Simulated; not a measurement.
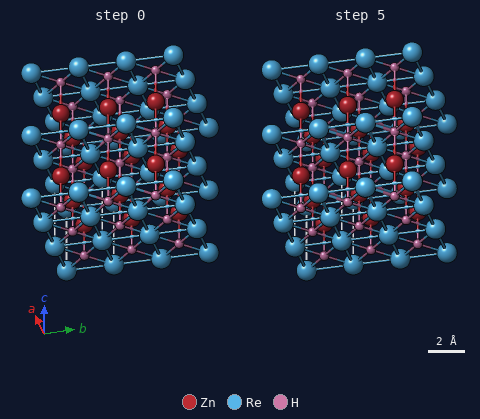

The structure of a crystal of ZnReH (a generated structure, set up in P4/mmm) before (left) and after (right) a relaxation, at one scale.

A ball-and-stick model of the cell of the calculation, repeated 3 × 3 × 2 with one cell outlined, seen from a free direction.

Theory: DFT PBE, scalar-relativistic, plane waves, PAW. (plane-wave cutoff 420 eV; k-point mesh 16 × 16 × 12; occupations gaussian; smearing width 0.1 eV; collinear spin; cell and atoms relaxed; force threshold 0.01 eV/Å; at most 80 steps)

Question: Summarise the run.

Answer: No atom moves by more than 0.005 Å relative to the cell. Cell: a = b 2.786 → 2.755 Å (−1.1 %), c 4.149 → 4.279 Å (+3.1 %). Volume +0.8 %. Some distances before and after: H–Zn 2.074 → 2.139 Å, Re–Re 2.786 → 2.755 Å, H–Re 1.970 → 1.948 Å. The space group stays P4/mmm (No. 123). After 3 accepted moves (5 points after the start) the energy has fallen by 18.0 meV per cell of the calculation. All forces vanish by symmetry, so only the cell relaxes. Pressure: −0.61 GPa at the start and 0.00 GPa at the end. The line search rejected the trial step at point 2 of the run, counted from 0. At 1 point the geometry stayed and the basis and grid were re-selected for the new cell (energy shift of 0.4 meV per cell of the calculation at most each time). The program noted that the starting moments weren't kept. The run took 3.1 min on 1 thread of Arm Neoverse V1 (shared host), peak memory 0.59 GiB.
